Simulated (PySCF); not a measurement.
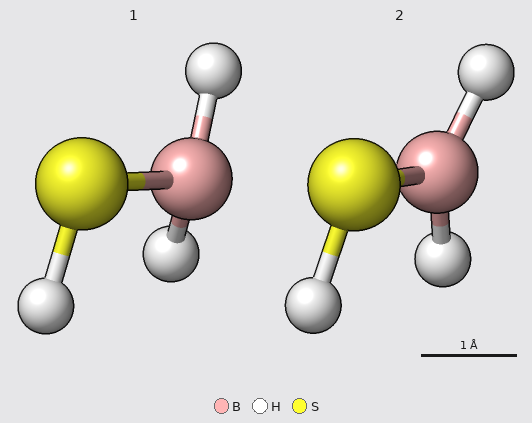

Two geometries of BH3S, drawn at one scale. One is the start of a relaxation, the other its converged end. The picture is a ball-and-stick view, seen from a free direction.

Computed with PySCF 2.14.0, RKS PBE0-D4/def2-TZVP, density fitting. 

Which of the two is the end point?

Answer. Structure 2 is the relaxed one. It is one of the separated products of a reaction. The atom that moves furthest after the best rigid fit is the B atom (0.23 Å). By element the largest moves are B 0.23 Å, H 0.09 Å, S 0.07 Å. Some distances before and after: B–S 1.869 → 1.765 Å, B–H 1.202 → 1.192 Å. Among the angles between lasting bonds that change: H–B–S 110.8° → 115.8°, H–B–S 116.5° → 121.5°, H–B–H 117.9° → 122.7°. The energy falls by 11.4 kcal/mol in 7 geometry steps.

Run time: the PBE0-D4/def2-TZVP relaxation behind this (5 atoms in its input) took 17 s (wall time) on 4 threads of Arm Neoverse V1. The host was shared with other jobs, which can slow a run.
